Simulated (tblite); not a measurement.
## Molecular dynamics, with input and output: C₄H₇BF₂

C₄H₇BF₂, computed with GFN2-xTB Langevin dynamics, gas phase (tblite 0.8.0).

It belongs to a series of runs on one base structure; here: H on C replaced by isopropenyl.

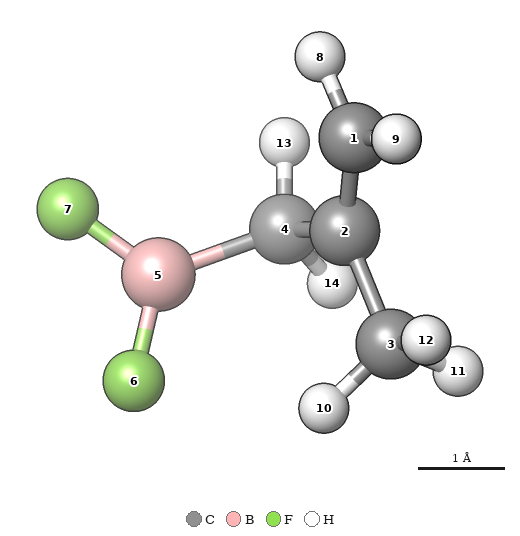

Figure 1. The input geometry (ball-and-stick view, seen at a tilt; atoms are numbered from 1 in the order of the input). Bond lengths as drawn: B–C 1.58 Å, B–F 1.32 Å, C–C 1.32 to 1.52 Å and C–H 1.08 to 1.09 Å.

**Input file**
```
{"job": {"kind": "md", "xc": "GFN2-xTB", "basis": "xTB", "temperature": 600, "steps": 2000, "every": 50}, "charge": 0, "multiplicity": 1}
C     -1.065000    -1.302436     0.641321
C     -0.553342    -0.210520     0.097776
C     -1.062816     1.165031     0.394941
C      0.613808    -0.273808    -0.869507
B      1.963126     0.042699    -0.108812
F      2.242374     1.224360     0.405885
F      2.900795    -0.858170     0.103083
H     -0.684237    -2.284112     0.417859
H     -1.891033    -1.256073     1.329775
H     -0.249595     1.801533     0.739450
H     -1.477491     1.615530    -0.506784
H     -1.836825     1.137344     1.156874
H      0.656696    -1.262500    -1.324853
H      0.442863     0.460652    -1.659100
```

The first line tells a small driver script what to run in tblite; the rest is the geometry in Å.

Hardware: 1 CPU thread, shared host.

Launch command:
```bash
OMP_NUM_THREADS=1 python <driver script> task.json out
```

**What the program printed**
```
t/fs     T/K      E/eV
    0.0   464.8   -623.23431
   25.0   360.7   -622.61029
   50.0   329.7   -622.48559
   75.0   466.1   -622.39224
  100.0   498.7   -622.55715
  125.0   463.1   -622.56389
  150.0   518.2   -622.45756
  175.0   820.3   -622.51871
  200.0   647.9   -622.15916
  225.0   686.3   -622.12419
  250.0   629.5   -621.95297
  275.0   597.2   -622.23670
  300.0   665.0   -622.53693
  325.0   561.5   -622.20283
  350.0   565.7   -622.47763
  375.0   716.5   -622.39097
  400.0   691.9   -622.03242
  425.0   773.3   -622.14172
  450.0   602.0   -622.13567
  475.0   694.7   -622.42250
  500.0   593.9   -622.06700
  525.0   588.1   -621.95902
  550.0   577.7   -622.19848
  575.0   476.5   -621.75978
  600.0   946.9   -622.07947
  625.0   743.5   -622.10377
  650.0   436.6   -621.90453
  675.0   509.7   -622.28425
  700.0   586.2   -622.24346
  725.0   545.0   -622.14931
  750.0   581.8   -622.14146
  775.0   486.2   -622.18446
  800.0   817.5   -622.58523
  825.0   568.2   -622.25843
  850.0   580.7   -622.37412
  875.0   417.0   -622.29174
  900.0   427.5   -622.20026
  925.0   518.9   -622.46074
  950.0   690.4   -622.46052
  975.0   557.9   -622.26368
 1000.0   531.2   -622.31774
```

**Trajectory as extended XYZ (Å, eV, eV/Å), 7 of the 41 frames kept, from step=0 to step=40**
```
14
Properties=species:S:1:pos:R:3:forces:R:3 step=0 time_fs=0.0 energy=-623.23431 temperature=464.8
C    -1.0650   -1.3024    0.6413    0.0002   0.0003  -0.0010
C    -0.5533   -0.2105    0.0978   -0.0016   0.0025  -0.0017
C    -1.0628    1.1650    0.3949    0.0008   0.0057   0.0030
C     0.6138   -0.2738   -0.8695    0.0021   0.0001   0.0012
B     1.9631    0.0427   -0.1088    0.0014  -0.0055   0.0037
F     2.2424    1.2244    0.4059    0.0001   0.0020  -0.0006
F     2.9008   -0.8582    0.1031   -0.0022   0.0026  -0.0022
H    -0.6842   -2.2841    0.4179    0.0006  -0.0019   0.0003
H    -1.8910   -1.2561    1.3298   -0.0008  -0.0005   0.0010
H    -0.2496    1.8015    0.7395   -0.0010  -0.0009  -0.0015
H    -1.4775    1.6155   -0.5068    0.0015  -0.0023   0.0012
H    -1.8368    1.1373    1.1569    0.0001  -0.0015  -0.0017
H     0.6567   -1.2625   -1.3249    0.0001   0.0022  -0.0015
H     0.4429    0.4607   -1.6591   -0.0012  -0.0027  -0.0002
14
Properties=species:S:1:pos:R:3:forces:R:3 step=7 time_fs=175.0 energy=-622.51871 temperature=820.3
C    -1.1536   -1.5121    0.3757    1.6473   0.1778  -0.2006
C    -0.6294   -0.2956    0.0232   -2.1327  -1.6159   0.9123
C    -1.4362    0.9517    0.2079   -0.1827   0.0672  -1.4707
C     0.6751   -0.2867   -0.6317    3.0428  -1.6494  -0.3306
B     2.0083   -0.2162    0.3392   -1.2521   0.6137   1.1793
F     1.8895    0.3588    1.5800    0.4912  -0.7506  -1.5155
F     3.1842   -0.7364    0.0554   -0.4238   0.2971   0.1319
H    -0.4125   -2.3832    0.2942   -1.4606   1.0899   0.0240
H    -2.1430   -1.7763    0.8044    1.0692   0.7062  -0.3749
H    -1.1202    1.6307    0.9612    0.3827  -0.0488   1.1522
H    -1.4312    1.6282   -0.6656    0.0655  -0.6156  -0.1996
H    -2.4444    0.6052    0.3471   -0.4603   0.3123   0.3684
H     0.8050   -1.3050   -1.1327   -0.1100   1.0956   0.3292
H     0.8984    0.4263   -1.4232   -0.6764   0.3206  -0.0054
14
Properties=species:S:1:pos:R:3:forces:R:3 step=13 time_fs=325.0 energy=-622.20283 temperature=561.5
C    -1.1468   -2.0879   -0.1060    0.9114   3.2767   0.2495
C    -0.4784   -0.8754   -0.1456   -2.9500  -4.4115  -0.9559
C    -1.1995    0.3140    0.1665   -0.5877   1.6814   3.2097
C     0.7878   -0.7237   -0.8151    2.0068  -0.5580   0.8777
B     1.9980   -0.5941    0.2708    1.5288  -0.8591  -0.4148
F     2.0742   -1.1789    1.4823   -0.1528   0.8684  -1.2821
F     3.1635    0.0305   -0.1224   -1.6446  -0.7348   0.8076
H    -0.9188   -2.9986   -0.5724    0.8396  -0.7068  -0.1300
H    -2.0764   -2.0558    0.4011   -0.6793  -0.2361   0.2308
H    -0.5246    0.8993    0.8332   -0.5355   0.3224  -0.4457
H    -1.5753    0.9188   -0.6243    0.2724   0.3028  -0.8904
H    -2.0820    0.0729    0.7666   -0.0256   0.0645   0.0855
H     0.7317   -1.5795   -1.4938    1.2789   0.4264  -0.2235
H     0.8885    0.2357   -1.2654   -0.2623   0.5636  -1.1185
14
Properties=species:S:1:pos:R:3:forces:R:3 step=20 time_fs=500.0 energy=-622.06700 temperature=593.9
C    -0.4520   -2.1083   -0.1473   -2.0708   1.4094   0.1146
C     0.1575   -0.9361   -0.2217   -0.7551   2.2779  -0.1947
C    -0.8158    0.3045   -0.3042    0.1516  -3.3518   1.7828
C     1.5918   -0.4615   -0.3102    1.4026  -0.5180  -0.5108
B     2.4451   -0.5487    1.0563   -1.9881  -0.0803  -1.4620
F     2.0878   -1.4815    1.9133    0.7586   0.2892   0.4871
F     3.4111    0.3007    1.2068    0.8483   0.0804   0.8682
H    -0.1898   -3.0697    0.1089    1.4977  -1.4906  -0.0339
H    -1.5914   -2.0903   -0.1649    1.4035   0.1378   0.0425
H    -0.7773    0.6210   -1.2700   -0.3405   0.8546  -2.7510
H    -1.7761   -0.2016   -0.0404    0.4445   1.5087  -0.1924
H    -0.5223    1.1367    0.2950    0.0415   0.0888   0.8068
H     2.1775   -1.2072   -0.9024   -0.3784   0.1281   0.0426
H     1.8179    0.5173   -0.8823   -1.0153  -1.3343   1.0002
14
Properties=species:S:1:pos:R:3:forces:R:3 step=27 time_fs=675.0 energy=-622.28425 temperature=509.7
C    -0.0518   -1.8158   -1.0262    2.0208  -0.7384  -0.3418
C     0.3093   -0.7124   -0.3851   -0.5820   0.3304  -0.1649
C    -0.6420    0.2917    0.2447   -0.0759   0.3389  -0.4073
C     1.7053   -0.2513   -0.1911    2.1577   1.0415  -2.2911
B     2.2918   -0.3791    1.2844   -1.3406   1.8440   0.6607
F     1.5839   -0.6605    2.4031    0.5355  -0.3718  -1.0973
F     3.3779    0.2933    1.5976    0.5991  -0.3319  -0.0194
H     0.7267   -2.5488   -1.4565   -1.2206   1.3431   0.7362
H    -1.0504   -2.1198   -1.1585   -0.8062  -0.1409  -0.0412
H    -0.7401    1.2673   -0.2726    0.2274  -0.6989  -0.4561
H    -1.6498   -0.1047    0.3289    0.1100  -0.0816   0.2503
H    -0.2233    0.6238    1.1895   -0.2312  -0.4810   0.3939
H     2.5265   -0.7858   -0.8228   -1.4908   0.2874   0.6244
H     1.7544    0.8583   -0.7914    0.0969  -2.3406   2.1536
14
Properties=species:S:1:pos:R:3:forces:R:3 step=33 time_fs=825.0 energy=-622.25843 temperature=568.2
C     0.0010   -2.0416   -0.2900    2.7476   0.4100  -0.7674
C     0.5749   -0.8541   -0.0376   -2.2939  -1.3378  -0.5880
C    -0.4742    0.2251    0.3189    1.4137  -1.0296   0.5303
C     2.0614   -0.6901    0.0566    1.1059   0.6573  -1.5977
B     2.4522   -0.3884    1.5198   -1.3950   0.5442   1.7191
F     1.4463   -0.5204    2.4122    0.0991  -0.0593  -0.2297
F     3.5174   -0.1475    2.2313    1.1023   0.1260  -0.5835
H     0.6848   -2.8401   -0.5848   -0.5523  -0.1466   0.2646
H    -1.0191   -2.1553   -0.4769   -1.0415  -0.2482   0.1090
H    -0.0092    1.1843    0.1601   -0.2193   0.4222   0.5100
H    -1.4004    0.1571   -0.2620    0.4942  -0.1779   0.1738
H    -0.6499   -0.0888    1.3775   -0.2564   1.2327  -0.7185
H     2.6703   -1.6422   -0.0459   -1.0264   0.4911  -0.5135
H     2.3744   -0.0200   -0.8455   -0.1782  -0.8841   1.6915
14
Properties=species:S:1:pos:R:3:forces:R:3 step=40 time_fs=1000.0 energy=-622.31774 temperature=531.2
C    -0.0701   -2.0270    0.2470    0.6799  -1.5703   1.1026
C     0.2572   -0.7937   -0.0605   -0.2464   1.1696   0.4205
C    -0.8031    0.2035   -0.4624    0.4995   0.3186   1.0236
C     1.7080   -0.2997    0.0730   -0.1862   1.4454  -0.1798
B     2.3613   -0.3078    1.5692    0.0123  -0.8806   0.9256
F     1.7469   -0.1474    2.7556    0.0663   0.2425  -1.2150
F     3.5904   -0.8311    1.8345   -1.0347   0.7184  -0.8298
H     0.8150   -2.6233    0.4539   -0.3320  -0.4924   0.2011
H    -1.0202   -2.5337    0.5145    0.6982   0.9056  -0.8990
H    -1.7782   -0.1222   -0.0097    0.9795   0.9728   0.0718
H    -0.3840    1.2498   -0.2279   -1.3951  -1.4738  -0.3709
H    -0.9796    0.0407   -1.5055    0.1386   0.5054  -0.8017
H     2.4072   -0.8726   -0.4794    0.4719  -1.2927  -0.6090
H     1.8158    0.6665   -0.5195   -0.3517  -0.5685   1.1599
```

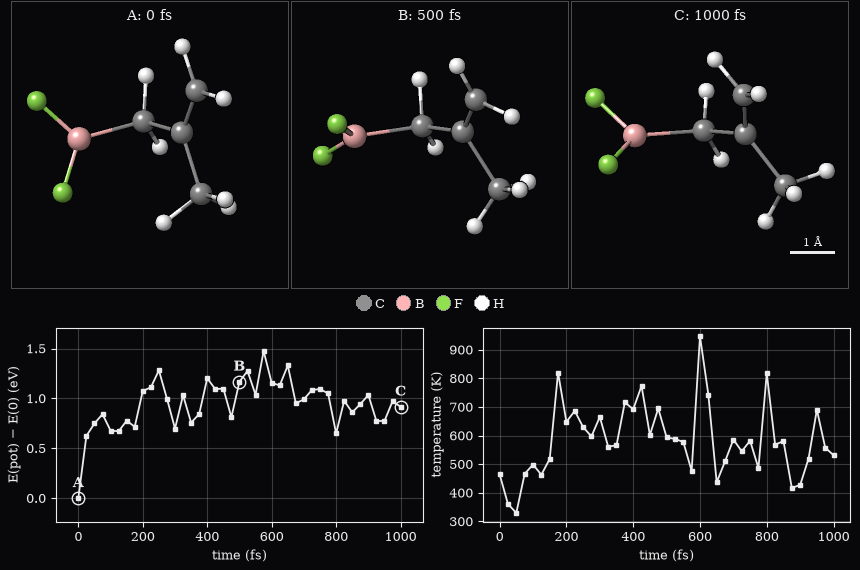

Figure 2. Frames of the molecular dynamics (ball-and-stick, seen at a tilt) above the curves, on which the letters mark them. The trajectory kept here has 41 frames over 1000 fs. The temperature starts at 465 K, ranges from 330 to 947 K and averages 580 K over the second half. The potential energy ends 0.917 eV above its first value. After an unweighted best fit of the last frame on the first, the root-mean-square displacement is 0.84 Å, and H10 has moved furthest (1.69 Å).

**Summary**

| quantity | value |
| --- | --- |
| outcome | finished |
| mean temperature over the second half | 580 K |
| trajectory | 41 frames kept, 1000 fs |
| wall time | 24 s |
| peak memory | 0.18 GiB |

Hardware used: one thread of Intel Xeon at 2.5 GHz. The machine was shared with other jobs.
